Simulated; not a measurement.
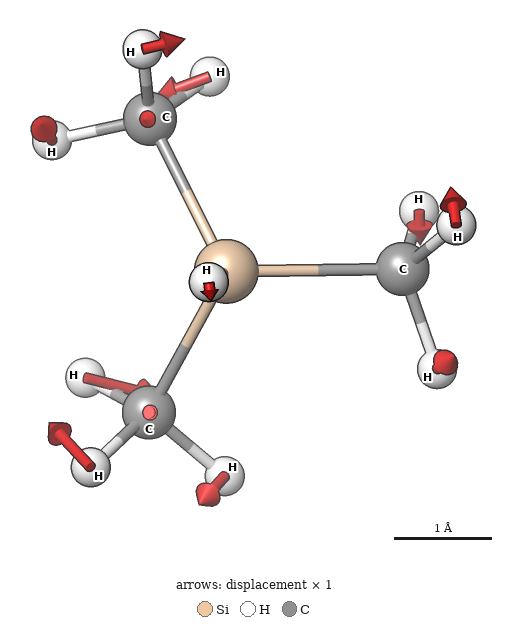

This is a relaxation of C₃H₁₀Si. The starting structure is drawn; red arrows show the displacements, at their true length. The two geometries are superimposed by the best rigid fit.

Style: ball-and-stick. Shown at a tilt.

The run prepares the start of a later molecular dynamics calculation, from a guessed geometry.

Computed with RKS PBE0-D4/def2-SVP.

Input
```yaml
crystal:
  periodic: [false, false, false]
  atoms:
    - { symbol: Si, position_ang: [0.0, 0.0, 0.0] }
    - { symbol: H, position_ang: [0.0, 0.0, 1.46] }
    - { symbol: C, position_ang: [1.7634, 0.0, -0.6227] }
    - { symbol: H, position_ang: [2.1111, -1.0463, -0.7509] }
    - { symbol: H, position_ang: [1.8119, 0.5276, -1.5981] }
    - { symbol: H, position_ang: [2.4154, 0.5187, 0.1108] }
    - { symbol: C, position_ang: [-0.8808, 1.5259, -0.6227] }
    - { symbol: H, position_ang: [-1.9334, 1.2723, -0.8671] }
    - { symbol: H, position_ang: [-0.8624, 2.3106, 0.1622] }
    - { symbol: H, position_ang: [-0.3704, 1.9025, -1.5336] }
    - { symbol: C, position_ang: [-0.8808, -1.5259, -0.6227] }
    - { symbol: H, position_ang: [-1.3804, -2.0377, 0.2261] }
    - { symbol: H, position_ang: [-1.6409, -1.2332, -1.3768] }
    - { symbol: H, position_ang: [-0.1449, -2.2146, -1.0879] }
basis:
  gaussian: { orbitals: def2-SVP }
hamiltonian:
  xc: pbe0
  dispersion: d4
relax:
  f_tol: 0.02
  max_steps: 40
output:
  orbitals: {}
```

Launched with:
```bash
dft run input.yaml --threads 2 --pin off --max-ram 3072MiB --backend cpu --events-out ev --progress --plain --runs-dir out
```

**Which element moves most?**

Hydrogen: up to 0.91 Å, against 0.18 Å for carbon.

**Describe the change and its energy.**

After 8 geometry steps the energy has fallen by 0.249 eV. The largest force component goes from 0.79 to 0.0015 eV/Å. The forces were under the threshold at step 5 (counted from 0), but the run went on from there. The largest moves after the best rigid fit, 0.91 Å, are those of H12 and H13. Largest moves by element: H 0.91 Å, C 0.18 Å, Si 0.05 Å. Near-neighbour distances that change, for instance: Si1–H2 1.460 → 1.502 Å, Si1–C11 1.869 → 1.883 Å, C11–H12 1.110 → 1.101 Å. Among other motions, groups turn about Si1–C11 by about 50°, Si1–C7 by about 35°, Si1–C3 by about 30°.

Cost: the PBE0-D4/def2-SVP relaxation behind this (14 atoms in its input) took 29 s of wall time on 2 threads of Intel Xeon Platinum 8259CL (Skylake/Cascade Lake), with a peak memory of 0.26 GiB. The host was shared, and the program was a development build.
